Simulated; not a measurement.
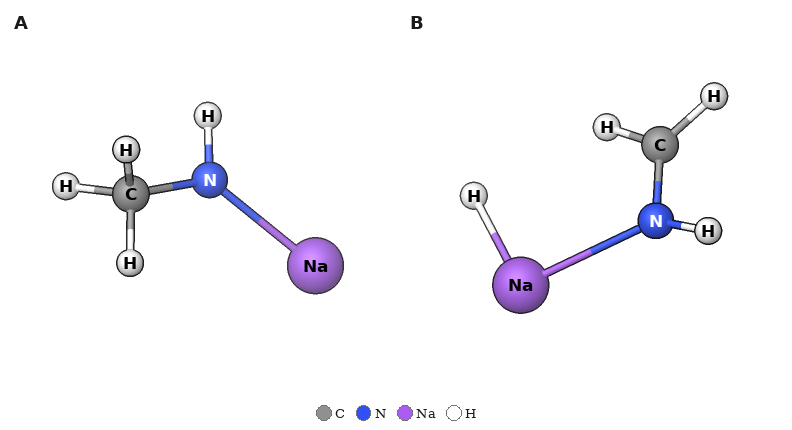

2 stationary structures of one formula. Geometries: PBE0-D4/def2-TZVP. Electronic energies: RHF-CCSD(T) (frozen core)/def2-TZVPP, without zero-point energy. No frequency run is at hand to confirm each as a minimum. Each is one conformer, not always the lowest.

Which structure is the most stable?

A is lowest (Cs); B lies 0.699 eV above it (Cs).

Give E(B) − E(A) in eV at these levels too: PBE-D4/def2-TZVPP; PBE0-D4/def2-TZVP; RHF-CCSD(T) (frozen core)/def2-TZVPP; B3LYP-D4/def2-TZVPP; PBE0-D4/def2-TZVPP; ωB97M-V/def2-TZVPP; r2SCAN-D4/def2-TZVPP.

```json
{"level": "PBE-D4/def2-TZVPP", "E(B) − E(A) (eV)": "+0.746"}
{"level": "PBE0-D4/def2-TZVP", "E(B) − E(A) (eV)": "+0.802"}
{"level": "RHF-CCSD(T) (frozen core)/def2-TZVPP", "E(B) − E(A) (eV)": "+0.699"}
{"level": "B3LYP-D4/def2-TZVPP", "E(B) − E(A) (eV)": "+0.652"}
{"level": "PBE0-D4/def2-TZVPP", "E(B) − E(A) (eV)": "+0.808"}
{"level": "ωB97M-V/def2-TZVPP", "E(B) − E(A) (eV)": "+0.682"}
{"level": "r2SCAN-D4/def2-TZVPP", "E(B) − E(A) (eV)": "+0.812"}
```

Cost: 14 timed runs behind this (inputs of 7 atoms) took 1.8 to 46 s of wall time each (median 3.5 s), on 2 threads of Arm Neoverse V2. For example: PBE-D4/def2-TZVPP (2 runs), 1.8 to 1.9 s each; PBE0-D4/def2-TZVP (2 runs), 24 to 46 s each. Each time covers all that its run computed. The hosts were shared, and the program was a development build.
